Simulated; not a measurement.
# r2SCAN/6-31G(d) (spherical functions) run of C5H12S (ethyl isopropyl sulfide)

What is the electronic atomisation energy of C5H12S (ethyl isopropyl sulfide) at r2SCAN/6-31G* (spherical functions)? 

The results are computed with an electronic-structure code.

43 further runs of the same task are left out: 43 set aside as unsound or not needed. Runs told in other sessions of the task aren't counted.

## 1. The molecule

C5H12S: 18 atoms, total charge 0, spin state singlet. As SMILES, `CCSC(C)C`. The shape is that of a PBE0-D4/def2-TZVP optimisation. This is one conformer, not always the lowest.

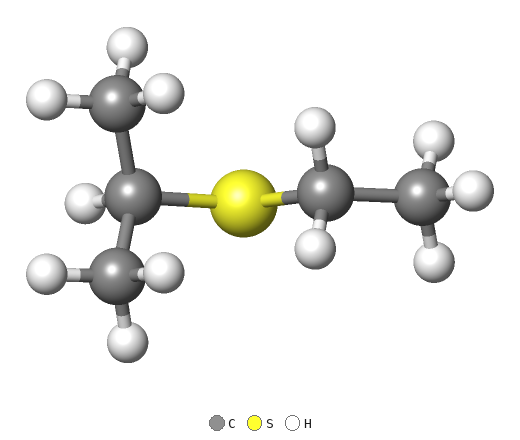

Viewed from a chosen angle; carbon grey, sulfur yellow, hydrogen white.

## 2. The energy at r2SCAN/6-31G(d) (spherical functions)

input.yaml

```yaml
crystal:
  periodic: [false, false, false]
  atoms:
    - {symbol: C, position_ang: [1.058780, -0.145940, 2.672110]}
    - {symbol: C, position_ang: [0.576140, 0.234310, 1.284950]}
    - {symbol: S, position_ang: [-0.101150, -1.235380, 0.481510]}
    - {symbol: C, position_ang: [-0.616320, -0.611270, -1.147910]}
    - {symbol: C, position_ang: [0.552210, -0.130210, -1.990990]}
    - {symbol: C, position_ang: [-1.725380, 0.422990, -1.059280]}
    - {symbol: H, position_ang: [1.473340, 0.726660, 3.182130]}
    - {symbol: H, position_ang: [0.239790, -0.537300, 3.279340]}
    - {symbol: H, position_ang: [1.836030, -0.911370, 2.621380]}
    - {symbol: H, position_ang: [-0.194700, 1.005430, 1.351850]}
    - {symbol: H, position_ang: [1.404510, 0.628980, 0.692210]}
    - {symbol: H, position_ang: [-1.023660, -1.520240, -1.603940]}
    - {symbol: H, position_ang: [0.213600, 0.116760, -3.001780]}
    - {symbol: H, position_ang: [1.328380, -0.893270, -2.062020]}
    - {symbol: H, position_ang: [0.999020, 0.773390, -1.568980]}
    - {symbol: H, position_ang: [-1.367150, 1.348910, -0.602590]}
    - {symbol: H, position_ang: [-2.563980, 0.053120, -0.467920]}
    - {symbol: H, position_ang: [-2.089490, 0.674430, -2.060050]}
basis:
  gaussian:
    orbitals: 6-31G_st_-spherical.json
total_charge: 0
hamiltonian:
  xc: r2scan
accuracy: high
output: {orbitals: {seedname: orbitals}}
```

The basis set 6-31G* is read from a file made from the Basis Set Exchange's data (not shown).

The run is started by

```console
$ dft run input.yaml --threads 1 --pin off --max-ram 3480MiB --events-out events.jsonl --progress --plain --runs-dir runs
```

Standard output:

```text
Warning: RAYON_NUM_THREADS=1 ignored (pool sized by the plan → 1); use --threads N
Functional definition: r2SCAN
  name "r2SCAN"
  parameter k0 = 0.174
  parameter k1 = 0.065
  parameter a1 = 4.9479
  exchange = r2scan_x(k0 = k0, k1 = k1, a1 = a1)
  correlation = r2scan_c
2905 factors; integrals over basis functions are off by at most 1.9e-8 eV
mean field evaluation 1: about -16200.6135 eV, gradient 6.7e1 eV
mean field evaluation 2: about -16192.2890 eV, gradient 8.6e1 eV
mean field evaluation 4: about -16211.6020 eV, gradient 3.3e0 eV
mean field evaluation 8: about -16211.6151 eV, gradient 1.0e-1 eV
mean field evaluation 16: about -16211.6152 eV, gradient 1.4e-5 eV
mean field -16211.61515864 eV, -595.7658684525 hartree, gradient 6.7e-8 eV, S^2 0.000000; 0 other end points of the search recorded, 0 dependent functions left out
reference -16211.61515931 eV, -595.7658684771 hartree; 29, 29 occupied and 83, 83 virtual orbitals, 2905 factors
Total energy: -16211.61515931 eV, -595.7658684771 hartree
```

It took 30 s on 1 thread of Intel Xeon Platinum 8259CL at 2.50GHz (Skylake/Cascade Lake), shared host; peak memory 0.49 GiB.

## 3. The C atom at the same level

input.yaml

```yaml
crystal:
  periodic: [false, false, false]
  atoms:
    - {symbol: C, position_ang: [0.000000, 0.000000, 0.000000]}
basis:
  gaussian:
    orbitals: 6-31G_st_-spherical.json
magnetization:
  spin_polarized: true
  initial_magnetization: 2
hamiltonian:
  xc: {name: r2SCAN}
accuracy: high
```

The basis set 6-31G* is read from a file made from the Basis Set Exchange's data (not shown).

The run is started by

```console
$ dft run input.yaml --threads 1 --pin off --max-ram 3480MiB --events-out events.jsonl --progress --plain --runs-dir runs
```

Standard output:

```text
Warning: RAYON_NUM_THREADS=1 ignored (pool sized by the plan → 1); use --threads N
Functional definition: r2SCAN
  name "r2SCAN"
  parameter k0 = 0.174
  parameter k1 = 0.065
  parameter a1 = 4.9479
  exchange = r2scan_x(k0 = k0, k1 = k1, a1 = a1)
  correlation = r2scan_c
96 factors; integrals over basis functions are off by at most 1.1e-9 eV
mean field evaluation 1: about -1029.0211 eV, gradient 4.2e0 eV
mean field evaluation 2: about -1029.1061 eV, gradient 1.1e0 eV
mean field evaluation 4: about -1029.1144 eV, gradient 2.7e-3 eV
mean field evaluation 8: about -1029.1129 eV, gradient 3.1e-4 eV
mean field evaluation 16: about -1029.1128 eV, gradient 1.3e-1 eV
mean field evaluation 32: about -1028.9162 eV, gradient 6.1e0 eV
mean field -1029.11292716 eV, -37.8192025153 hartree, gradient 3.2e-8 eV, S^2 2.003520; 2 other end points of the search recorded, 0 dependent functions left out
reference -1029.11292772 eV, -37.8192025358 hartree; 4, 2 occupied and 10, 12 virtual orbitals, 96 factors
Total energy: -1029.11292772 eV, -37.8192025358 hartree
```

It took 2.2 s on 1 thread of Intel Xeon Platinum 8259CL at 2.50GHz (Skylake/Cascade Lake), shared host; peak memory 0.11 GiB.

## 4. The H atom

job.yaml

```yaml
crystal:
  periodic: [false, false, false]
  atoms:
    - {symbol: H, position_ang: [0.000000, 0.000000, 0.000000]}
basis:
  gaussian: {orbitals: "6-31G*"}
magnetization: {spin_polarized: true, initial_magnetization: 1}
hamiltonian: {xc: r2scan}
accuracy: high
```

Run the same way, it converges to -0.49823 Eh (log not shown).

## 5. The S atom at the same level

molecule.yaml

```yaml
crystal:
  periodic: [false, false, false]
  atoms:
    - {symbol: S, position_ang: [0.000000, 0.000000, 0.000000]}
basis:
  gaussian:
    orbitals: 6-31G_st_-spherical.json
magnetization:
  spin_polarized: true
  initial_magnetization: 2
hamiltonian:
  xc: {name: r2SCAN}
accuracy: high
```

The basis set 6-31G* is read from a file made from the Basis Set Exchange's data (not shown).

Run the same way, it converges to -398.05480 Eh (log not shown).

## 6. Summary of results

At r2SCAN/6-31G* (spherical functions):

| quantity | value |
| --- | --- |
| molecule: total energy | -595.76587 Eh |
| molecule: HOMO energy | -5.04 eV |
| molecule: LUMO energy | 0.83 eV |
| molecule: HOMO–LUMO gap | 5.87 eV |
| C atom: total energy | -37.81920 Eh |
| C atom: ⟨S²⟩ | 2.004 |
| H atom: total energy | -0.49823 Eh |
| H atom: ⟨S²⟩ | 0.750 |
| S atom: total energy | -398.05480 Eh |
| S atom: ⟨S²⟩ | 2.004 |
| electronic atomisation energy | 71.738 eV |

Taking the molecule apart into free atoms costs 71.74 eV (6922 kJ/mol), before zero-point energy and without spin-orbit coupling.
